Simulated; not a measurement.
# NaH/NaF: band offsets and transmission through a thin layer, part 2 of 4

Is the second crystal in NaH/NaF a barrier for electrons, for holes, or both? The lead is NaH rock salt(001) and the layer set into it NaF rock salt(001), on a common net of side 3.422 Å (+0.0 % and +3.0 % against typed lattice constants near PBE's). Layer spacings come from each crystal relaxed along the normal on that net, and the joins take the mean spacing. The first steps treat the bulk crystals alone. r2SCAN has lattice constants of its own, so the true strain differs.

r2SCAN DFT, plane waves, PAW files (the session's first sound run).

So far. Step 3 (Band edges, strain 0.0297, crystal NaF rock salt(001)): The searched edges give 6.80 eV, as on the mesh.

## 4. Relaxing along the normal, strain -0.0001, crystal NaH rock salt(001)

System of this step: NaH. The structure is cubic, space group Fm-3m (No. 225). Conventional cell: a = 4.840 Å, b = 4.840 Å, c = 4.840 Å, α = 90.00°, β = 90.00°, γ = 90.00°. H has 6 Na at 2.42 Å nearest. Na has 6 H at 2.42 Å nearest. Farther neighbours are not listed.

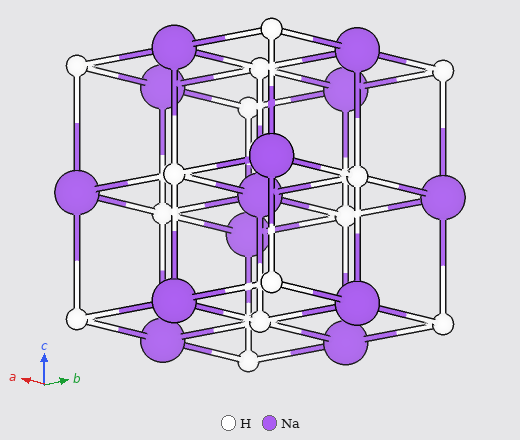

The cell of this step (hydrogen white, sodium purple). Some periodic images of atoms are drawn too.

The crystal is held to the common net and relaxed along the normal.

The input, input.yaml:

```yaml
crystal:
  lattice:
    - [3.422, 0.0, 0.0]
    - [0.0, 3.422, 0.0]
    - [0.0, 0.0, 4.8403928327]
  atoms:
    - { symbol: H, position: [0.0, 0.0, 0.0] }
    - { symbol: Na, position: [0.5, 0.5, 0.0] }
    - { symbol: H, position: [0.5, 0.5, 0.5] }
    - { symbol: Na, position: [0.0, 0.0, 0.5] }
kpoints:
  mp_grid: { grid: [8, 8, 6] }
scf:
  occupations: { method: fixed }
  max_iter: 120
hamiltonian:
  xc: r2scan
output: {}
relax:
  f_tol: 0.01
  max_steps: 40
  cell: { fix: [a, b, angles] }
```

Run with:

```
dft run input.yaml --threads 4 --pin off --max-ram 8192MiB --backend cpu --events-out ev --progress --plain --runs-dir out
```

Numbers of over 12 decimals in the logs are rounded to 6 here.

The program printed:

```text
[...]
Crystal: 4 atoms, lattice volume = 56.681 Å³
Basis set: ecut = 500 eV, 1449 PW (Γ), exchange–correlation on 100×100×144 points (64 copies of the dense FFT grid, shifted against one another)
Bands: 14, of which v1, the nominal top of the filled ones, is band 10 counted from 1 (9 counted from 0)
Symmetry: 32 space group operations
[...]
k-points: 60 of 384
[...]
SCF iter   1: F=—  HF=-3010.270515 eV  |F-HF|=—  |Δ(HF+E_count)|=         —  Δρ=7.73e-3  dr2=1.63e-2  dr2_τ=1.57e-3  ethr=1.77e-3  ⟨swp⟩=3.7  Hψ=3610  notcnv=0  defer=93
[...]
SCF iter   6: F=-3010.269380 eV  HF=-3010.269380 eV  |F-HF|=1.59e-10  |Δ(HF+E_count)|=   4.64e-9  Δρ=5.85e-7  dr2=1.30e-10  dr2_τ=6.11e-12  ethr=8.15e-11  ⟨swp⟩=1.0  Hψ=2523  notcnv=0
SCF 1 converged in 6 iterations: F = -3010.269380 eV  dr2 = 1.30e-10
[...]
relax step   1: F+E_penalty+E_count = -3010.26938007 eV  Δ(F+E_penalty+E_count) = +0.000e0 eV  max|allowed force component| = 4.609e-29 eV/Å  Δτ_max = 0.0000 Å  P = -0.646 GPa  Ω = 56.681 Å³  fix = [a, b, alpha, beta, gamma]  reactions: a -0.645, b -0.645 GPa  (6 SCF iters, dr2 threshold 1.00e-7 eV, accepted)
Crystal: 4 atoms, lattice volume = 56.150 Å³
[...]
SCF iter   4: F=-3010.270913 eV  HF=-3010.270912 eV  |F-HF|=1.08e-7  |Δ(HF+E_count)|=   1.19e-6  Δρ=1.74e-5  dr2=1.07e-7  dr2_τ=6.27e-9  ethr=2.00e-9  ⟨swp⟩=4.0  Hψ=2399  notcnv=0
SCF 2 converged in 4 iterations: F = -3010.270913 eV  dr2 = 1.07e-7
relax step   2: F+E_penalty+E_count = -3010.27091257 eV  Δ(F+E_penalty+E_count) = -1.532e-3 eV  max|allowed force component| = 1.053e-29 eV/Å  Δτ_max = 0.0000 Å  P = -0.431 GPa  Ω = 56.150 Å³  energy of the carried Pulay correction = +8.263e-5 eV  fix = [a, b, alpha, beta, gamma]  reactions: a -0.538, b -0.538 GPa  (4 SCF iters, dr2 threshold 4.00e-7 eV, accepted)
Crystal: 4 atoms, lattice volume = 55.882 Å³
[...]
SCF iter   4: F=-3010.271126 eV  HF=-3010.271126 eV  |F-HF|=3.24e-8  |Δ(HF+E_count)|=   3.71e-7  Δρ=9.50e-6  dr2=3.13e-8  dr2_τ=1.80e-9  ethr=5.95e-10  ⟨swp⟩=4.0  Hψ=2400  notcnv=0
SCF 3 converged in 4 iterations: F = -3010.271126 eV  dr2 = 3.13e-8
relax step   3: F+E_penalty+E_count = -3010.27112642 eV  Δ(F+E_penalty+E_count) = -2.138e-4 eV  max|allowed force component| = 2.155e-29 eV/Å  Δτ_max = 0.0000 Å  P = -0.316 GPa  Ω = 55.882 Å³  energy of the carried Pulay correction = +1.247e-4 eV  fix = [a, b, alpha, beta, gamma]  reactions: a -0.482, b -0.482 GPa  (4 SCF iters, dr2 threshold 1.19e-7 eV, accepted)
[...]
SCF iter   1: F=—  HF=-3010.271016 eV  |F-HF|=—  |Δ(HF+E_count)|=         —  Δρ=2.03e-5  dr2=4.72e-8  dr2_τ=1.15e-7  ethr=2.89e-7  ⟨swp⟩=2.6  Hψ=5494  notcnv=0  defer=106
eigensolver tolerance schedule: the retry pair's looser diagonalisation over-reported the residual by 1224.16 of it (diagonalisation noise at 0.13 of the residual, at the tolerance the schedule requests for it); recorded, not acted on — ethr = c·dr2/N_el stays at c = 1.0e-1
[...]
SCF iter   2: F=—  HF=-3010.271016 eV  |F-HF|=—  |Δ(HF+E_count)|=   5.08e-7  Δρ=1.04e-5  dr2=1.30e-8  dr2_τ=6.70e-9  ethr=2.36e-10  ⟨swp⟩=2.3  Hψ=1377  notcnv=0  defer=77
[...]
SCF iter   4: F=-3010.271016 eV  HF=-3010.271016 eV  |F-HF|=2.14e-11  |Δ(HF+E_count)|=  2.77e-10  Δρ=3.48e-7  dr2=2.80e-11  dr2_τ=2.38e-12  ethr=1.00e-12  ⟨swp⟩=4.0  Hψ=2880  notcnv=0
SCF 4 converged in 4 iterations: F = -3010.271016 eV  dr2 = 2.80e-11
relax step   4: F+E_penalty+E_count = -3010.27101618 eV  Δ(F+E_penalty+E_count) = +1.102e-4 eV  max|allowed force component| = 2.030e-29 eV/Å  Δτ_max = 0.0000 Å  P = -0.318 GPa  Ω = 55.882 Å³  fix = [a, b, alpha, beta, gamma]  reactions: a -0.483, b -0.483 GPa  stress off target by 1.14e-2 GPa on what of the cell is left free  SCF on the basis re-selected at this cell (its energy is not comparable with the rows above)  (4 SCF iters)
[...]
SCF converged after 4 iterations
Free energy (F): -3010.271016 eV
[...]
Internal energy: -3010.271016 eV  (E = F + TS)
E sigma→0 (E₀):  -3010.271016 eV
Fermi energy:    0.557204 eV
[...]
--- Stress (GPa, compression-positive) ---
       -0.483468       0.000000       0.000000
        0.000000      -0.483468      -0.000000
        0.000000      -0.000000       0.011446
  P = ⅓ Tr σ = -0.3185 GPa (-3.185 kbar)
--- Relaxed structure (3 steps of the walk, 3 accepted, 1 SCFs on fresh bases) ---
[...]
cell:  # Å, volume = 55.8821 Å³
    - [3.422, 0, 0]
    - [0, 3.422, 0]
    - [0, 0, 4.772138]
  atoms:
    - { symbol: H, position: [0, 0, 0] }
    - { symbol: Na, position: [0.500000, 0.500000, 0] }
    - { symbol: H, position: [0.500000, 0.500000, 0.500000] }
    - { symbol: Na, position: [0, 0, 0.500000] }
```

Run time: 5 s. Hardware: 4 threads of Arm Neoverse V1, shared host; peak memory 0.46 GiB.

Relaxation path:

```tsv
step	energy less that of the first step (eV)	largest force component (eV/Å)	pressure (GPa)	volume (Å³)
1	0.0000	0.0000	-0.65	56.68
2	-0.0015	0.0000	-0.43	56.15
3	-0.0017	0.0000	-0.32	55.88
4*	-0.0016	0.0000	-0.32	55.88
```

Relaxation steps marked * repeat the geometry before them on a plane-wave basis chosen anew for their cell, so energy and pressure can jump there.

The run keeps the 32 symmetry operations that it works with, so distortions that break them were not tested.

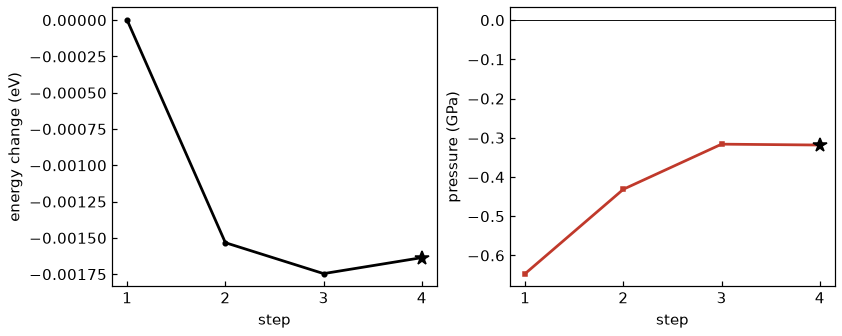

Energy and pressure along the relaxation. Stars mark steps on a basis chosen anew.

```tsv
cell as run	before	after	change
a (Å)	3.422	3.422	+0.0 %
b (Å)	3.422	3.422	+0.0 %
c (Å)	4.840	4.772	-1.4 %
volume (Å³/atom)	14.17	13.97	-1.4 %
```

Final coordinates:

```cif
data_structure
_symmetry_space_group_name_H-M 'P 1'
_symmetry_Int_Tables_number 1
_cell_length_a 3.4220
_cell_length_b 3.4220
_cell_length_c 4.7721
_cell_angle_alpha 90.000
_cell_angle_beta 90.000
_cell_angle_gamma 90.000
_cell_volume 55.88
loop_
_atom_site_label
_atom_site_type_symbol
_atom_site_fract_x
_atom_site_fract_y
_atom_site_fract_z
_atom_site_occupancy
H1 H 0.00000 0.00000 0.00000 1
Na2 Na 0.50000 0.50000 0.00000 1
H3 H 0.50000 0.50000 0.50000 1
Na4 Na 0.00000 0.00000 0.50000 1
```

Numbers from this step:

| Quantity | Value |
| --- | --- |
| free energy | -3010.2710 eV |
| Fermi energy | 0.5572 eV |
| pressure | -0.3185 GPa |

The cell shrank by 1.4 % in volume.

## 5. The bulk crystal and its band edges, strain -0.0001, crystal NaH rock salt(001)

The band edges of the next crystal.

Changes to input.yaml since step 4:

```diff
@@ -4,3 +4,3 @@
     - [0.0, 3.422, 0.0]
-    - [0.0, 0.0, 4.8403928327]
+    - [0.0, 0.0, 4.7721379458]
   atoms:
@@ -12,2 +12,3 @@
   mp_grid: { grid: [8, 8, 6] }
+  band_path: { path: [VBM, CBM], npoints: 24 }
 scf:
@@ -17,6 +18,7 @@
   xc: r2scan
-output: {}
-relax:
-  f_tol: 0.01
-  max_steps: 40
-  cell: { fix: [a, b, angles] }
+output:
+  eigenvalues: true
+checkpoint:
+  write: NaH.run
+  compress: false
+  write_wavefunctions: false
```

The program printed:

```text
[...]
Crystal: 4 atoms, lattice volume = 55.882 Å³
Basis set: ecut = 500 eV, 1449 PW (Γ), exchange–correlation on 100×100×144 points (64 copies of the dense FFT grid, shifted against one another)
Bands: 14, of which v1, the nominal top of the filled ones, is band 10 counted from 1 (9 counted from 0)
Symmetry: 32 space group operations
[...]
k-points: 60 of 384
[...]
SCF iter   1: F=—  HF=-3010.272236 eV  |F-HF|=—  |Δ(HF+E_count)|=         —  Δρ=7.83e-3  dr2=1.65e-2  dr2_τ=1.65e-3  ethr=1.77e-3  ⟨swp⟩=3.7  Hψ=3549  notcnv=0  defer=93
[...]
SCF iter   6: F=-3010.271016 eV  HF=-3010.271016 eV  |F-HF|=1.46e-10  |Δ(HF+E_count)|=   5.92e-9  Δρ=6.15e-7  dr2=1.15e-10  dr2_τ=6.54e-12  ethr=1.14e-10  ⟨swp⟩=3.2  Hψ=3190  notcnv=0
SCF 1 converged in 6 iterations: F = -3010.271016 eV  dr2 = 1.15e-10
[...]
SCF converged after 6 iterations
Free energy (F): -3010.271016 eV
[...]
Internal energy: -3010.271016 eV  (E = F + TS)
E sigma→0 (E₀):  -3010.271016 eV
Fermi energy:    0.557196 eV
[...]
--- Band table (eV; the first three rows and the last of 60) ---
  k-point 0: bands = [... 6 lower, -22.2427, -22.2375, -3.0530, 0.4304, 5.8580, 11.3278, 11.8611, 11.8611]
  k-point 1: bands = [... 6 lower, -22.2449, -22.2437, -2.8876, 0.0554, 6.3152, 11.5120, 11.5141, 12.0113]
  k-point 2: bands = [... 6 lower, -22.2508, -22.2508, -2.4083, -0.7766, 7.4160, 10.2640, 12.0722, 12.4647]
  k-point 59: bands = [... 6 lower, -22.2717, -22.2717, 0.5397, 0.5397, 7.1666, 7.1666, 7.1666, 7.1666]
```

Elapsed: 3.9 s, on 4 threads; peak memory 0.41 GiB; 14 s of CPU time.

Numbers from this step:

* gap on the k-mesh: 4.371 eV
* gap on path: 4.369 eV, by band count; negative where bands overlap
* edge places on path: 0, 0.9254 1/A along the path

Electronic bands along the path, in eV, zero at the Fermi level (highest filled level under fixed occupations); v1 is the highest filled band, c1 the lowest empty one:

```tsv
point	v2	v1	c1	c2	c3
VBM	-2.41	0.00	6.57	6.76	8.44
CBM	-0.86	-0.86	4.37	4.37	11.74
```

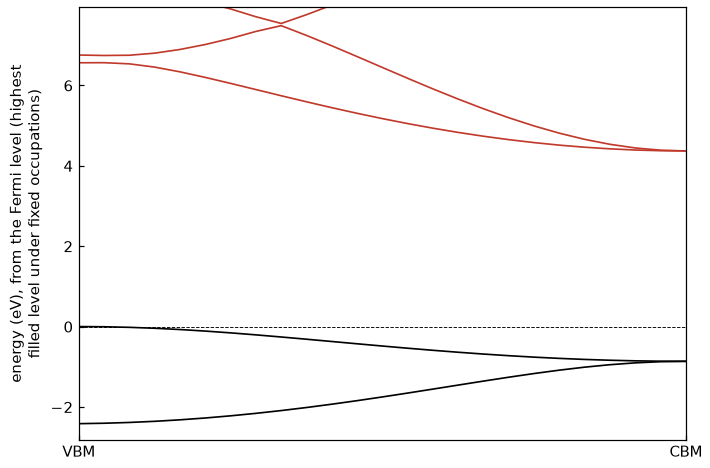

Electronic bands along the path; lines of filled and empty bands in two colours.

The searched edges give 4.37 eV, against 4.37 eV on the mesh.

## 6. Transmission through the layer, stack NaH 8 / NaF 2, barrier thickness 4.58 Å

This step: r2SCAN DFT, plane waves, PAW files; ballistic transmission by layer matching, the first crystal as both leads.

System of this step: NaH (8) / NaF (2). The cell holds 20 atoms: 8 H, 10 Na and 2 F. Its edges and angles: a = 3.422 Å, b = 3.422 Å, c = 23.600 Å, α = 90.0°, β = 90.0°, γ = 90.0°. Regions: 0: NaH, 16 atoms (8 H and 8 Na); 1: NaF, 4 atoms (2 F and 2 Na). The structure's axis is c.

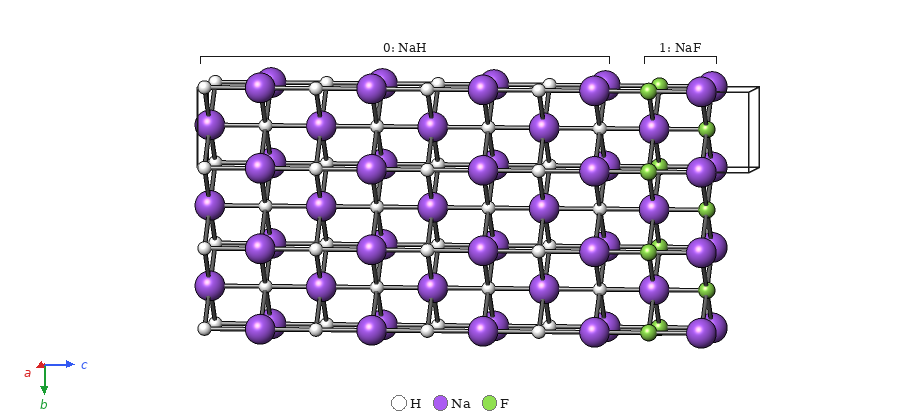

The cell of this step (hydrogen white, sodium purple, fluorine green). 1×3×1 cells are drawn. Some periodic images of atoms are drawn too.

The layer is set into the first crystal, whose middle serves as both leads. T(E) is solved over a window about the lead's gap, at the wavevectors (0, 0) and (0, 0.5).

The input, input.yaml:

```yaml
crystal:
  lattice:
    - [3.422, 0.0, 0.0]
    - [0.0, 3.422, 0.0]
    - [0.0, 0.0, 23.6000033066]
  atoms:
    - { symbol: H, position: [0.0, 0.0, 0.0] }
    - { symbol: Na, position: [0.5, 0.5, 0.0] }
    - { symbol: H, position: [0.5, 0.5, 0.1011046033] }
    - { symbol: Na, position: [0.0, 0.0, 0.1011046033] }
    - { symbol: H, position: [0.0, 0.0, 0.2022092067] }
    - { symbol: Na, position: [0.5, 0.5, 0.2022092067] }
    - { symbol: H, position: [0.5, 0.5, 0.30331381] }
    - { symbol: Na, position: [0.0, 0.0, 0.30331381] }
    - { symbol: H, position: [0.0, 0.0, 0.4044184133] }
    - { symbol: Na, position: [0.5, 0.5, 0.4044184133] }
    - { symbol: H, position: [0.5, 0.5, 0.5055230166] }
    - { symbol: Na, position: [0.0, 0.0, 0.5055230166] }
    - { symbol: H, position: [0.0, 0.0, 0.60662762] }
    - { symbol: Na, position: [0.5, 0.5, 0.60662762] }
    - { symbol: H, position: [0.5, 0.5, 0.7077322233] }
    - { symbol: Na, position: [0.0, 0.0, 0.7077322233] }
    - { symbol: F, position: [0.0, 0.0, 0.8060753183] }
    - { symbol: Na, position: [0.5, 0.5, 0.8060753183] }
    - { symbol: F, position: [0.5, 0.5, 0.901656905] }
    - { symbol: Na, position: [0.0, 0.0, 0.901656905] }
kpoints:
  mp_grid: { grid: [8, 8, 1] }
scf:
  occupations: { method: fixed }
  max_iter: 120
hamiltonian:
  xc: r2scan
output:
  eigenvalues: true
  transmission:
    leads: [[6, 8]]
    kpoints: [[0.0, 0.0], [0.0, 0.5]]
    e_range: [-1.5, 6.4]
    de: 0.1
  write_potential: true
  write_density: true
  volumetric_format: npy
```

The program printed:

```text
[...]
Crystal: 20 atoms, lattice volume = 276.358 Å³
Basis set: ecut = 500 eV, 7023 PW (Γ), exchange–correlation on 100×100×720 points (64 copies of the dense FFT grid, shifted against one another)
Bands: 76, of which v1, the nominal top of the filled ones, is band 56 counted from 1 (55 counted from 0)
Symmetry: 16 space group operations
[...]
k-points: 15 of 64
[...]
SCF iter   1: F=—  HF=-16643.660088 eV  |F-HF|=—  |Δ(HF+E_count)|=         —  Δρ=8.08e-3  dr2=9.58e-2  dr2_τ=5.75e-2  ethr=1.77e-3  ⟨swp⟩=4.9  Hψ=3371  notcnv=0  defer=254
[...]
SCF iter   7: F=-16643.721541 eV  HF=-16643.721541 eV  |F-HF|=5.57e-9  |Δ(HF+E_count)|=   6.33e-8  Δρ=2.56e-6  dr2=1.13e-8  dr2_τ=1.53e-9  ethr=8.93e-11  ⟨swp⟩=14.6  Hψ=5953  notcnv=0
SCF 1 converged in 7 iterations: F = -16643.721541 eV  dr2 = 1.13e-8
[...]
transmission: 12 of 66 steps passed
transmission: 20 of 66 steps passed
[...]
transmission: 66 of 66 steps passed
SCF converged after 7 iterations
Free energy (F): -16643.721541 eV
[...]
Internal energy: -16643.721541 eV  (E = F + TS)
E sigma→0 (E₀):  -16643.721541 eV
Fermi energy:    0.980313 eV
[...]
--- Band table (eV; the first three rows and the last of 15) ---
  k-point 0: bands = [... 52 lower, -0.8675, -0.2186, 0.2808, 0.7304, 5.5332, 6.6393, 6.6676, 7.9960, ... 16 higher]
  k-point 1: bands = [... 52 lower, -0.7178, -0.1128, 0.3702, 0.7789, 5.7900, 6.7495, 6.7920, 7.8454, ... 16 higher]
  k-point 2: bands = [... 52 lower, -0.3410, 0.1458, 0.5397, 0.8218, 6.3703, 6.8038, 6.8652, 7.0997, ... 16 higher]
  k-point 14: bands = [... 52 lower, 0.9340, 0.9340, 0.9803, 0.9803, 6.2163, 6.2163, 6.4431, 6.4431, ... 16 higher]
--- Transmission ---
  basis      : 121 plane waves across, 33 finite elements along
  points     : 2, as listed
  energies   : 80 from -1.500000 to 6.400000 eV about the Fermi level, 0.100000 eV apart; the leads are filled to 2.269122 eV, and channels, transmission and decay are at 2.300000 eV
  crystal 0  : H1Na1, at the sites [6, 8], period 2.3861 Å, over 19.09 Å; its Hamiltonian steps by up to 0.2 meV
    offset         : up to 0.0000 Å between an atom of the period and one for which it stands
    channels       : 0.000000e0 a spin
    conductance    : none, the energies end too early or step too widely for 300 K: set another output.transmission.e_range or a lower de, or, where they end at an eighth of basis.ecutwfc, a higher one
    slowest decay  : 0.3722 /Å at (0.0000, 0.0000)
  junction   : crystal 0 to crystal 0, 8.72 to 29.93 Å
    transmission   : 0.000000e0 a spin
[...]
```

It took 17 s on 4 threads; peak memory 1.3 GiB.

Numbers from this step:

```
free energy                                     : -16643.7215 eV
Fermi energy                                    : 0.9803 eV
gap on the k-mesh                               : 4.538 eV
potential step in the lower lead                : 0.2 meV
slowest decay in the lead, at its filling level : 0.3722 Å⁻¹
```

One spin. The transmission, mean over the listed wavevectors by energy, zero at the highest filled level on the SCF mesh:

```tsv
energy (eV)	transmission, mean over the listed wavevectors
-1.500	0.0187
-1.000	0.0117
-0.500	0.00525
0.000	0
0.500	0
1.000	0
1.500	0
2.000	0
2.500	0
3.000	0
3.500	0
4.000	0
4.500	1.2e-4
5.000	7.6e-4
5.500	0.443
5.800	0.502
6.000	0.495
```

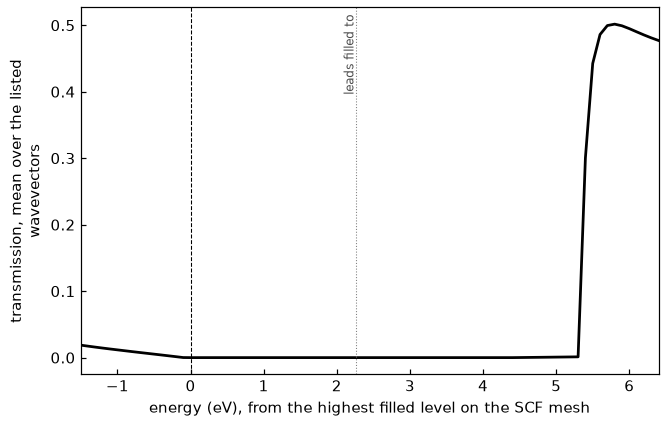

Transmission, mean over the listed wavevectors against energy.

Lower lead, k parallel (0, 0); values up to 1.5 1/Å, a degenerate pair printed once or twice; energies at which all values exceed this have no row. Table of Im kz of the slowest decaying states by energy, zero at the highest filled level on the SCF mesh:

```tsv
energy (eV)	decay 1 (Å⁻¹)	decay 2 (Å⁻¹)	decay 3 (Å⁻¹)	decay 4 (Å⁻¹)
-1.500	1.32	-	-	-
-1.000	1.29	-	-	-
-0.500	1.27	-	-	-
0.000	0.102	1.24	-	-
0.500	0.243	1.21	-	-
1.000	0.308	1.18	-	-
1.500	0.346	1.16	-	-
2.000	0.367	1.13	-	-
2.500	0.373	1.10	1.46	-
3.000	0.368	1.07	1.42	-
3.500	0.349	1.04	1.37	-
4.000	0.317	1.01	1.32	-
4.500	0.264	0.976	1.27	-
5.000	0.176	0.946	1.22	-
5.500	0.915	1.17	1.46	-
6.000	0.884	1.11	1.38	-
```

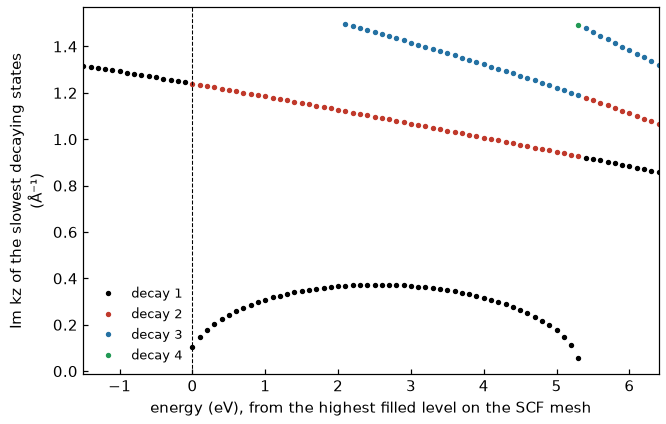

Im kz of the slowest decaying states against energy.

Lower lead, k parallel (0, 0.5); values up to 1.5 1/Å, a degenerate pair printed once or twice; energies at which all values exceed this have no row. Im kz of the slowest decaying states against energy, zero at the highest filled level on the SCF mesh:

```tsv
energy (eV)	decay 1 (Å⁻¹)	decay 2 (Å⁻¹)
-1.500	0.419	-
-1.000	-	-
-0.500	0.335	-
0.000	0.443	-
0.500	0.483	-
1.000	0.495	-
1.500	0.488	-
2.000	0.467	-
2.500	0.434	-
3.000	0.386	-
3.500	0.320	-
4.000	0.220	1.50
4.500	1.46	-
5.000	1.42	-
5.500	1.38	-
6.000	1.34	-
```

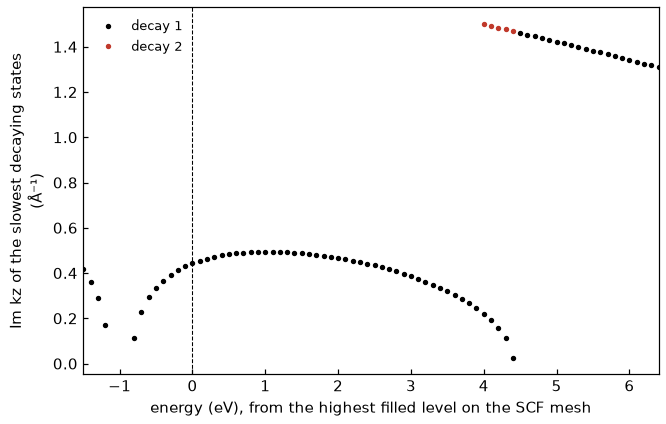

Im kz of the slowest decaying states, plotted against energy.

At the listed wavevectors the lead's channels close after -0.10 eV and open again at +4.50 eV (grid energies). At +4.70 eV, 0.2 eV over the upper of these grid energies, the mean transmission is 3.7e-4, and at -0.30 eV it is 0.0027. In the worse lead the potential repeats within 0.2 meV, which the program lets pass.

(Part 2 of 4 ends here.)

[Logs are printed without paths, hosts, clocks, repeated set-up lines and the standing remarks that a program may print on its own settings, such as how far it seeks lower states.]

[Hosts, paths, dates, database ids (printed as entryN), source tags and the programs' standing remarks are cut or masked in the printed files.]
